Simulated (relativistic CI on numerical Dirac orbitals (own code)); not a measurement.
**Relativistic CI calculation, with input and output: Yb³⁺**

Yb³⁺. Computed at this level: Dirac-Coulomb-Breit CI, KLI orbitals optimised for each configuration, model QED (radiative potential, 1s self-energy scaled to tabulated hydrogen-like ionisation energies), Kramers-Heisenberg scattering through one core-hole configuration in a parametric crystal field (relativistic CI on numerical Dirac orbitals, in-house).

### Summary

- outcome: converged
- hardware: 1 CPU thread, shared host

### Remarks

To bear in mind: free-ion energies: absolute edge positions are off by a few eV from solids; atomic spin-orbit and Slater integrals without covalency.

### The input
```
atom Yb  Z=70  charge=3  electrons=67
nucleus A=174  rms_radius_fm=5.3108
hamiltonian dirac-coulomb  breit=on  qed=on  c_scale=1
orbitals kli  potential=per-configuration
slater_scale 1
correlation none
mixing on
configurations
  [Xe] 4f13
  [Ar] 3d9 4s2 4p6 4d10 4f14 5s2 5p6
end
rixs M4,5 T=10 core_hole_width=0.6
crystal_field D3h B20=460 B40=-840 B60=-220 B66=430
```

Launched within a batch (the task file carries these settings):
```bash
python <driver script> task.json out
```

The program writes its results to a structured record and prints no log; tables and figures of this report are taken from that record.

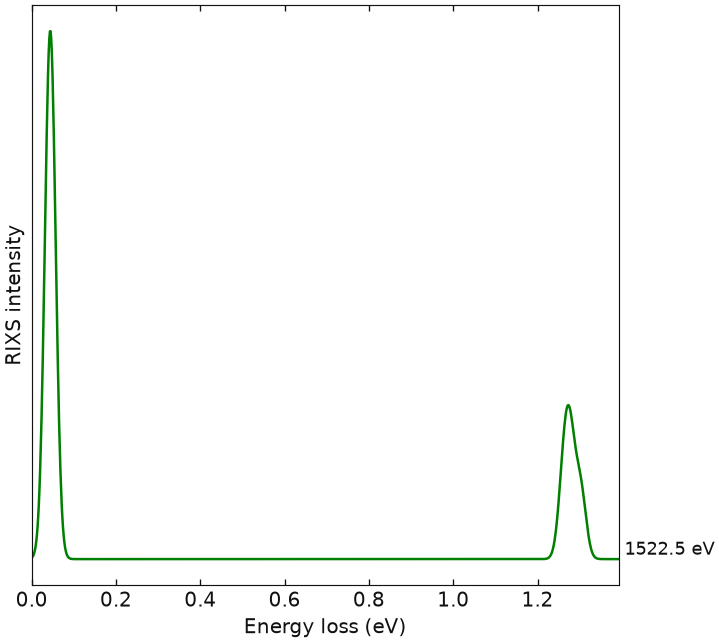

Fig. 1: Resonant inelastic X-ray scattering at the M₄,₅ edge of Yb IV (Yb³⁺), [Xe] 4f¹³, in a field of D3h symmetry with B20 = 460, B40 = −840, B60 = −220, B66 = 430 cm⁻¹ (Wybourne parameters), for one incident energy; the elastic line is left out and the lowest final levels are broadened by a Gaussian of 0.03 eV. Computed by the Kramers–Heisenberg formula on Dirac–Coulomb–Breit multiplets, Slater integrals scaled by 1, 10 K, core-hole width 0.6 eV, all polarisations summed. At 1522.5 eV the curve peaks at 0.043 and 1.3 eV; among the strongest single levels are 0.0441 eV (S = 0.5, 100 %), 1.28 eV (S = 0.5, 19 %) and 1.26 eV (S = 0.5, 15 %). Percentages refer to the strongest inelastic level of all.
